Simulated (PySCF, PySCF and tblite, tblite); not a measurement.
# C5H7F3OS: conformers and averaged spectra

Which conformers does C5H7F3OS (`CC(=O)CSCC(F)(F)F`) populate, and what do their averaged NMR parameters look like?

Programs: PySCF 2.14.0 with density-fitted response routines of our own, and tblite 0.8.0. All values are computed, except where a source is named. Atoms count from 0 throughout.

## Step 1: The molecule as given

17 atoms, charge 0, multiplicity 1; geometry from: MMFF94s geometry.

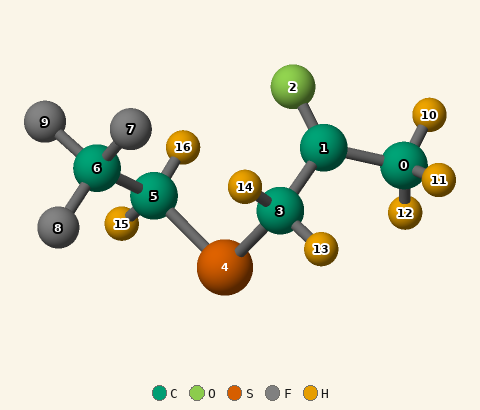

The starting geometry (carbon teal, oxygen green, sulfur orange, fluorine grey, hydrogen amber), atoms numbered.

## Step 2: GFN2-xTB relaxation, conformer 1

Job settings and geometry (Å):

```
{"job": {"xc": "GFN2-xTB", "basis": "xTB", "kind": "relax"}, "charge": 0, "multiplicity": 1}
C     -2.722200     0.091200     0.719700
C     -1.476600     0.289300    -0.093900
O     -1.123900     1.395500    -0.483300
C     -0.620200    -0.932900    -0.340700
S      0.678200    -1.097600     0.939900
C      1.716400     0.378500     0.546400
C      2.448400     0.374100    -0.792600
F      1.606700     0.410500    -1.833800
F      3.232400    -0.728500    -0.924400
F      3.254000     1.450200    -0.885000
H     -3.263100     1.045500     0.804500
H     -3.386500    -0.626900     0.218400
H     -2.484400    -0.260800     1.732300
H     -1.252400    -1.830200    -0.289100
H     -0.207000    -0.900900    -1.339500
H      2.472200     0.423400     1.355300
H      1.120900     1.289000     0.655900
```

Run with:

```bash
> OMP_NUM_THREADS=1 python ens_run.py task.json out
```

This one command runs the whole study; its stages follow in the order run.

Log:

```text
step      E/eV     max force
  0    -973.43700    1.599
  1    -973.48694    1.859
  2    -973.52720    0.415
  3    -973.54207    0.247
  4    -973.54980    0.235
  5    -973.55433    0.138
  6    -973.55814    0.159
  7    -973.56002    0.148
  8    -973.56176    0.110
  9    -973.56373    0.117
 10    -973.56591    0.120
 11    -973.56780    0.127
 12    -973.56946    0.122
 13    -973.57126    0.099
 14    -973.57349    0.111
 15    -973.57603    0.124
 16    -973.57859    0.135
 17    -973.58099    0.124
 18    -973.58311    0.102
 19    -973.58474    0.095
 20    -973.58587    0.073
 21    -973.58672    0.081
 22    -973.58753    0.075
 23    -973.58843    0.097
 24    -973.58943    0.109
 25    -973.59044    0.097
 26    -973.59149    0.104
 27    -973.59271    0.105
 28    -973.59419    0.144
 29    -973.59578    0.157
 30    -973.59716    0.123
 31    -973.59812    0.073
 32    -973.59885    0.076
 33    -973.59962    0.095
 34    -973.60046    0.092
 35    -973.60127    0.083
 36    -973.60203    0.068
 37    -973.60285    0.070
 38    -973.60395    0.089
 39    -973.60565    0.114
 40    -973.60808    0.124
 41    -973.61076    0.113
 42    -973.61290    0.123
 43    -973.61433    0.117
 44    -973.61624    0.124
 45    -973.61848    0.106
 46    -973.62141    0.087
 47    -973.62277    0.081
 48    -973.62408    0.075
 49    -973.62488    0.072
 50    -973.62562    0.061
 51    -973.62618    0.056
 52    -973.62663    0.058
 53    -973.62714    0.085
 54    -973.62769    0.060
 55    -973.62838    0.048
 56    -973.62863    0.042
 57    -973.62903    0.045
 58    -973.62929    0.035
 59    -973.62929    0.035
 60    -973.62940    0.030
 61    -973.62960    0.030
 62    -973.62971    0.042
 63    -973.62996    0.055
 64    -973.63014    0.045
 65    -973.63030    0.033
 66    -973.63044    0.032
 67    -973.63062    0.044
 68    -973.63086    0.047
 69    -973.63112    0.043
 70    -973.63138    0.040
 71    -973.63163    0.041
 72    -973.63186    0.046
 73    -973.63204    0.039
 74    -973.63219    0.029
 75    -973.63236    0.046
 76    -973.63257    0.047
 77    -973.63276    0.037
 78    -973.63289    0.025
 79    -973.63297    0.022
 80    -973.63306    0.029
 81    -973.63316    0.033
 82    -973.63326    0.028
 83    -973.63333    0.023
 84    -973.63340    0.027
 85    -973.63347    0.032
 86    -973.63357    0.047
 87    -973.63368    0.052
 88    -973.63381    0.041
 89    -973.63393    0.027
 90    -973.63404    0.027
 91    -973.63414    0.038
 92    -973.63426    0.048
 93    -973.63442    0.044
 94    -973.63456    0.034
 95    -973.63467    0.024
 96    -973.63475    0.025
 97    -973.63483    0.027
 98    -973.63491    0.025
 99    -973.63497    0.019
100    -973.63501    0.012
101    -973.63503    0.016
102    -973.63506    0.019
103    -973.63509    0.017
104    -973.63512    0.013
105    -973.63514    0.013
106    -973.63517    0.018
107    -973.63521    0.021
108    -973.63525    0.017
109    -973.63529    0.015
110    -973.63532    0.011
111    -973.63535    0.016
112    -973.63538    0.016
113    -973.63540    0.016
114    -973.63543    0.015
115    -973.63545    0.012
116    -973.63547    0.010
117    -973.63548    0.006
118    -973.63548    0.006
119    -973.63549    0.007
120    -973.63550    0.009
121    -973.63551    0.009
122    -973.63552    0.007
123    -973.63553    0.007
124    -973.63554    0.006
125    -973.63554    0.007
126    -973.63555    0.005
127    -973.63555    0.003
```

Wall time 1.4 s (1 thread of Arm Neoverse N1, shared host).

Gain 0.199 eV; displacement 0.37 Å root mean square.

GFN2-xTB relaxation, conformer 2:

Job settings and geometry (Å):

```
{"job": {"xc": "GFN2-xTB", "basis": "xTB", "kind": "relax"}, "charge": 0, "multiplicity": 1}
C     -2.272600    -0.524200    -0.068100
C     -1.086300     0.151400    -0.695100
O     -0.426300    -0.395900    -1.583000
C     -0.671800     1.500000    -0.143200
S      0.361300     1.334700     1.359900
C      1.771800     0.368900     0.667500
C      1.800100    -1.088900     1.094700
F      2.809800    -1.746600     0.479100
F      0.652500    -1.736700     0.810000
F      2.006900    -1.212700     2.433800
H     -2.498700    -1.454500    -0.600200
H     -2.084400    -0.754400     0.983400
H     -3.155500     0.137100    -0.140200
H     -0.125100     2.048700    -0.908600
H     -1.572400     2.078200     0.108100
H      2.688000     0.852900     1.045300
H      1.795700     0.453800    -0.417200
```

Log:

```text
step      E/eV     max force
  0    -973.45460    2.177
  1    -973.49544    2.589
  2    -973.54341    0.345
  3    -973.55427    0.253
  4    -973.56331    0.249
  5    -973.56643    0.187
  6    -973.57109    0.142
  7    -973.57299    0.135
  8    -973.57468    0.106
  9    -973.57599    0.091
 10    -973.57725    0.086
 11    -973.57820    0.068
 12    -973.57903    0.064
 13    -973.57980    0.068
 14    -973.58059    0.075
 15    -973.58136    0.069
 16    -973.58210    0.062
 17    -973.58275    0.060
 18    -973.58327    0.055
 19    -973.58367    0.049
 20    -973.58399    0.048
 21    -973.58429    0.048
 22    -973.58466    0.053
 23    -973.58514    0.065
 24    -973.58571    0.075
 25    -973.58633    0.078
 26    -973.58696    0.081
 27    -973.58769    0.094
 28    -973.58862    0.111
 29    -973.58973    0.122
 30    -973.59082    0.111
 31    -973.59164    0.081
 32    -973.59224    0.064
 33    -973.59281    0.068
 34    -973.59334    0.082
 35    -973.59374    0.079
 36    -973.59402    0.059
 37    -973.59422    0.037
 38    -973.59422    0.037
 39    -973.59431    0.028
 40    -973.59454    0.036
 41    -973.59461    0.045
 42    -973.59475    0.041
 43    -973.59497    0.027
 44    -973.59506    0.035
 45    -973.59525    0.043
 46    -973.59543    0.039
 47    -973.59562    0.037
 48    -973.59578    0.044
 49    -973.59593    0.046
 50    -973.59607    0.034
 51    -973.59621    0.029
 52    -973.59636    0.031
 53    -973.59649    0.035
 54    -973.59660    0.029
 55    -973.59669    0.027
 56    -973.59677    0.024
 57    -973.59686    0.023
 58    -973.59694    0.025
 59    -973.59701    0.025
 60    -973.59707    0.021
 61    -973.59712    0.015
 62    -973.59717    0.018
 63    -973.59722    0.018
 64    -973.59727    0.026
 65    -973.59733    0.026
 66    -973.59739    0.021
 67    -973.59745    0.021
 68    -973.59751    0.020
 69    -973.59759    0.031
 70    -973.59768    0.031
 71    -973.59775    0.025
 72    -973.59782    0.020
 73    -973.59789    0.026
 74    -973.59796    0.028
 75    -973.59803    0.022
 76    -973.59808    0.016
 77    -973.59810    0.011
 78    -973.59812    0.011
 79    -973.59814    0.011
 80    -973.59816    0.012
 81    -973.59817    0.011
 82    -973.59819    0.012
 83    -973.59821    0.011
 84    -973.59823    0.011
 85    -973.59824    0.010
 86    -973.59826    0.010
 87    -973.59827    0.010
 88    -973.59830    0.012
 89    -973.59833    0.015
 90    -973.59836    0.014
 91    -973.59839    0.013
 92    -973.59842    0.014
 93    -973.59846    0.018
 94    -973.59853    0.023
 95    -973.59860    0.025
 96    -973.59866    0.015
 97    -973.59868    0.008
 98    -973.59869    0.007
 99    -973.59870    0.008
100    -973.59870    0.006
101    -973.59871    0.007
102    -973.59872    0.007
103    -973.59872    0.007
104    -973.59873    0.007
105    -973.59873    0.005
106    -973.59874    0.005
107    -973.59874    0.007
108    -973.59874    0.007
109    -973.59875    0.006
110    -973.59875    0.003
```

It took 1.2 s on 1 thread of Arm Neoverse N1, shared host.

Gain 0.144 eV; displacement 0.18 Å root mean square.

## Step 3: GFN2-xTB relaxation, conformer 3

Job settings and geometry (Å):

```
{"job": {"xc": "GFN2-xTB", "basis": "xTB", "kind": "relax"}, "charge": 0, "multiplicity": 1}
C      2.653200     0.612700    -0.212600
C      1.390200    -0.214100    -0.352300
O      1.121600    -0.754600    -1.412200
C      0.528900    -0.295400     0.895600
S     -0.787500    -1.561200     0.836100
C     -1.801300    -0.966300    -0.601200
C     -2.207100     0.501200    -0.602600
F     -3.061500     0.756000    -1.608400
F     -1.145800     1.323400    -0.753100
F     -2.834100     0.843000     0.554900
H      3.279200     0.199400     0.571400
H      3.193200     0.601300    -1.153800
H      2.367000     1.647800     0.037400
H      1.183700    -0.584900     1.736600
H      0.101900     0.687300     1.130700
H     -2.708600    -1.574900    -0.575400
H     -1.280000    -1.208700    -1.527400
```

Log:

```text
step      E/eV     max force
  0    -973.43913    1.437
  1    -973.47782    1.744
  2    -973.51242    0.323
  3    -973.52372    0.223
  4    -973.52857    0.173
  5    -973.53137    0.128
  6    -973.53424    0.125
  7    -973.53589    0.112
  8    -973.53747    0.112
  9    -973.53910    0.091
 10    -973.54072    0.087
 11    -973.54212    0.093
 12    -973.54347    0.095
 13    -973.54501    0.108
 14    -973.54667    0.095
 15    -973.54811    0.082
 16    -973.54931    0.093
 17    -973.55048    0.081
 18    -973.55164    0.080
 19    -973.55259    0.074
 20    -973.55327    0.058
 21    -973.55380    0.060
 22    -973.55432    0.057
 23    -973.55484    0.053
 24    -973.55529    0.055
 25    -973.55566    0.056
 26    -973.55599    0.051
 27    -973.55638    0.062
 28    -973.55687    0.062
 29    -973.55738    0.060
 30    -973.55779    0.046
 31    -973.55806    0.035
 32    -973.55806    0.035
 33    -973.55818    0.030
 34    -973.55856    0.074
 35    -973.55870    0.059
 36    -973.55886    0.060
 37    -973.55916    0.030
 38    -973.55928    0.032
 39    -973.55958    0.038
 40    -973.55979    0.038
 41    -973.55997    0.031
 42    -973.56012    0.030
 43    -973.56030    0.035
 44    -973.56053    0.039
 45    -973.56081    0.046
 46    -973.56110    0.040
 47    -973.56138    0.041
 48    -973.56164    0.040
 49    -973.56186    0.037
 50    -973.56203    0.034
 51    -973.56219    0.028
 52    -973.56234    0.033
 53    -973.56249    0.032
 54    -973.56263    0.033
 55    -973.56274    0.029
 56    -973.56283    0.021
 57    -973.56292    0.028
 58    -973.56303    0.035
 59    -973.56316    0.033
 60    -973.56333    0.033
 61    -973.56354    0.041
 62    -973.56377    0.036
 63    -973.56400    0.041
 64    -973.56420    0.034
 65    -973.56435    0.023
 66    -973.56445    0.021
 67    -973.56453    0.023
 68    -973.56463    0.028
 69    -973.56474    0.027
 70    -973.56487    0.026
 71    -973.56498    0.032
 72    -973.56509    0.034
 73    -973.56521    0.031
 74    -973.56535    0.024
 75    -973.56552    0.029
 76    -973.56568    0.035
 77    -973.56584    0.035
 78    -973.56598    0.037
 79    -973.56608    0.042
 80    -973.56616    0.019
 81    -973.56623    0.024
 82    -973.56633    0.034
 83    -973.56644    0.040
 84    -973.56657    0.031
 85    -973.56665    0.022
 86    -973.56670    0.022
 87    -973.56676    0.021
 88    -973.56686    0.040
 89    -973.56704    0.055
 90    -973.56727    0.053
 91    -973.56750    0.048
 92    -973.56771    0.040
 93    -973.56794    0.051
 94    -973.56827    0.062
 95    -973.56875    0.075
 96    -973.56931    0.071
 97    -973.56640    0.265
 98    -973.57012    0.056
 99    -973.57055    0.052
100    -973.57109    0.146
101    -973.57196    0.051
102    -973.57230    0.052
103    -973.57286    0.058
104    -973.57311    0.031
105    -973.57330    0.025
106    -973.57356    0.025
107    -973.57376    0.025
108    -973.57391    0.034
109    -973.57407    0.030
110    -973.57425    0.028
111    -973.57438    0.029
112    -973.57447    0.019
113    -973.57451    0.018
114    -973.57454    0.013
115    -973.57456    0.017
116    -973.57459    0.015
117    -973.57462    0.015
118    -973.57465    0.017
119    -973.57470    0.015
120    -973.57475    0.020
121    -973.57485    0.027
122    -973.57499    0.028
123    -973.57519    0.035
124    -973.57542    0.034
125    -973.57563    0.029
126    -973.57580    0.029
127    -973.57594    0.026
128    -973.57610    0.030
129    -973.57628    0.040
130    -973.57646    0.035
131    -973.57665    0.043
132    -973.57684    0.035
133    -973.57703    0.023
134    -973.57716    0.026
135    -973.57727    0.033
136    -973.57738    0.032
137    -973.57752    0.026
138    -973.57765    0.025
139    -973.57777    0.032
140    -973.57791    0.033
141    -973.57809    0.030
142    -973.57825    0.026
143    -973.57836    0.038
144    -973.57846    0.027
145    -973.57856    0.021
146    -973.57870    0.022
147    -973.57881    0.023
148    -973.57892    0.020
149    -973.57899    0.020
150    -973.57902    0.019
151    -973.57905    0.018
152    -973.57907    0.015
153    -973.57911    0.011
154    -973.57912    0.010
155    -973.57914    0.010
156    -973.57916    0.008
157    -973.57917    0.010
158    -973.57919    0.012
159    -973.57921    0.008
160    -973.57922    0.008
161    -973.57923    0.007
162    -973.57924    0.011
163    -973.57926    0.010
164    -973.57926    0.006
165    -973.57927    0.006
166    -973.57928    0.010
167    -973.57929    0.014
168    -973.57930    0.012
169    -973.57932    0.010
170    -973.57933    0.009
171    -973.57936    0.012
172    -973.57939    0.021
173    -973.57944    0.023
174    -973.57951    0.025
175    -973.57960    0.031
176    -973.57971    0.026
177    -973.57979    0.021
178    -973.57984    0.015
179    -973.57986    0.013
180    -973.57988    0.009
181    -973.57989    0.007
182    -973.57990    0.006
183    -973.57990    0.005
184    -973.57991    0.004
185    -973.57991    0.003
```

It took 2 s on 1 thread of Arm Neoverse N1, shared host.

Relaxing gained 0.141 eV and moved the atoms by 0.35 Å on average (rms).

GFN2-xTB relaxation, conformer 4:

Job settings and geometry (Å):

```
{"job": {"xc": "GFN2-xTB", "basis": "xTB", "kind": "relax"}, "charge": 0, "multiplicity": 1}
C     -2.866900     0.336000    -0.532400
C     -1.913700    -0.813000    -0.495900
O     -2.298600    -1.986500    -0.531000
C     -0.433300    -0.485400    -0.391300
S     -0.027700     0.055100     1.310900
C      1.795600    -0.153300     1.267800
C      2.553900     0.661100     0.222100
F      2.291400     1.982400     0.321400
F      2.252500     0.254600    -1.027700
F      3.884100     0.501100     0.385200
H     -2.906900     0.843000     0.434100
H     -2.579300     1.035500    -1.313900
H     -3.882600    -0.031000    -0.755200
H      0.138300    -1.397100    -0.632200
H     -0.194500     0.292800    -1.111300
H      2.015900    -1.216700     1.155000
H      2.164800     0.133400     2.267200
```

Log:

```text
step      E/eV     max force
  0    -973.33832    2.440
  1    -973.36719    3.005
  2    -973.42554    0.314
  3    -973.43514    0.241
  4    -973.44396    0.155
  5    -973.44619    0.136
  6    -973.45038    0.117
  7    -973.45174    0.121
  8    -973.45333    0.094
  9    -973.45473    0.077
 10    -973.45630    0.088
 11    -973.45770    0.102
 12    -973.45918    0.129
 13    -973.46082    0.132
 14    -973.46261    0.110
 15    -973.46434    0.092
 16    -973.46597    0.102
 17    -973.46751    0.111
 18    -973.46893    0.105
 19    -973.47012    0.101
 20    -973.47106    0.098
 21    -973.47189    0.094
 22    -973.47269    0.081
 23    -973.47341    0.071
 24    -973.47403    0.068
 25    -973.47457    0.069
 26    -973.47509    0.084
 27    -973.47565    0.092
 28    -973.47626    0.090
 29    -973.47689    0.074
 30    -973.47744    0.053
 31    -973.47786    0.047
 32    -973.47825    0.056
 33    -973.47868    0.075
 34    -973.47917    0.072
 35    -973.47965    0.052
 36    -973.48005    0.053
 37    -973.48040    0.055
 38    -973.48078    0.056
 39    -973.48129    0.061
 40    -973.48182    0.052
 41    -973.48224    0.041
 42    -973.48253    0.040
 43    -973.48253    0.040
 44    -973.48265    0.036
 45    -973.48302    0.084
 46    -973.48313    0.062
 47    -973.48324    0.056
 48    -973.48349    0.028
 49    -973.48354    0.027
 50    -973.48373    0.032
 51    -973.48382    0.025
 52    -973.48393    0.029
 53    -973.48403    0.027
 54    -973.48412    0.030
 55    -973.48421    0.029
 56    -973.48430    0.023
 57    -973.48440    0.031
 58    -973.48454    0.035
 59    -973.48467    0.036
 60    -973.48480    0.028
 61    -973.48493    0.027
 62    -973.48505    0.039
 63    -973.48519    0.047
 64    -973.48533    0.042
 65    -973.48548    0.028
 66    -973.48562    0.027
 67    -973.48578    0.030
 68    -973.48593    0.037
 69    -973.48607    0.032
 70    -973.48619    0.024
 71    -973.48629    0.025
 72    -973.48636    0.021
 73    -973.48641    0.014
 74    -973.48643    0.012
 75    -973.48645    0.010
 76    -973.48647    0.010
 77    -973.48648    0.010
 78    -973.48650    0.009
 79    -973.48651    0.009
 80    -973.48653    0.010
 81    -973.48655    0.011
 82    -973.48657    0.018
 83    -973.48660    0.023
 84    -973.48665    0.025
 85    -973.48670    0.019
 86    -973.48675    0.017
 87    -973.48678    0.017
 88    -973.48682    0.019
 89    -973.48686    0.020
 90    -973.48690    0.016
 91    -973.48693    0.011
 92    -973.48695    0.013
 93    -973.48697    0.012
 94    -973.48699    0.011
 95    -973.48700    0.008
 96    -973.48701    0.005
 97    -973.48701    0.006
 98    -973.48702    0.005
 99    -973.48702    0.005
100    -973.48703    0.006
101    -973.48704    0.006
102    -973.48705    0.008
103    -973.48706    0.007
104    -973.48707    0.008
105    -973.48708    0.010
106    -973.48709    0.011
107    -973.48712    0.013
108    -973.48714    0.009
109    -973.48715    0.009
110    -973.48716    0.012
111    -973.48717    0.009
112    -973.48718    0.012
113    -973.48719    0.005
114    -973.48720    0.005
115    -973.48720    0.006
116    -973.48721    0.007
117    -973.48721    0.006
118    -973.48722    0.006
119    -973.48723    0.008
120    -973.48725    0.011
121    -973.48728    0.014
122    -973.48731    0.016
123    -973.48735    0.016
124    -973.48739    0.013
125    -973.48743    0.012
126    -973.48746    0.010
127    -973.48747    0.008
128    -973.48749    0.007
129    -973.48750    0.008
130    -973.48751    0.010
131    -973.48753    0.010
132    -973.48754    0.007
133    -973.48755    0.007
134    -973.48757    0.008
135    -973.48758    0.009
136    -973.48760    0.009
137    -973.48761    0.009
138    -973.48763    0.009
139    -973.48764    0.008
140    -973.48765    0.008
141    -973.48766    0.007
142    -973.48767    0.007
143    -973.48768    0.007
144    -973.48768    0.005
145    -973.48769    0.007
146    -973.48769    0.005
147    -973.48770    0.005
148    -973.48771    0.006
149    -973.48771    0.005
150    -973.48772    0.005
151    -973.48772    0.004
```

Run time: 1.6 s. Hardware: 1 thread of Arm Neoverse N1, shared host.

Gain 0.149 eV; displacement 0.20 Å root mean square.

(Part 1 of 4 ends here.)
